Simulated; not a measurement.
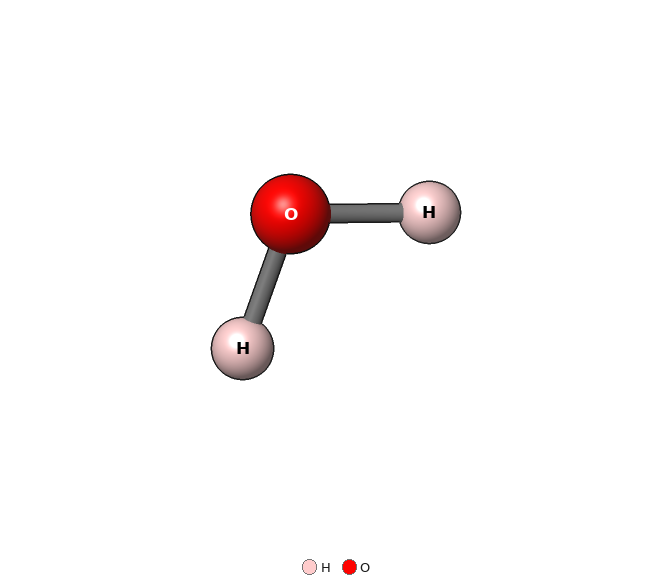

A ball-and-stick model of a molecule.

The geometry was computed by an optimisation with PBE0-D4/def2-TZVP.

Q: Count the atoms of each element.

A: H₂O, 3 atoms: 2 hydrogen and 1 oxygen.

Q: Count the bonded pairs by element.

A: 2 O–H. Sticks follow a distance rule.

Q: Give the symmetry (Schoenflies symbol).

A: C2v.

Cost: the PBE0-D4/def2-TZVP relaxation behind this (3 atoms in its input) took 0.35 s of wall time on 4 threads of AMD EPYC 9R45. The host was shared, so the time is rough. The program was a development build.
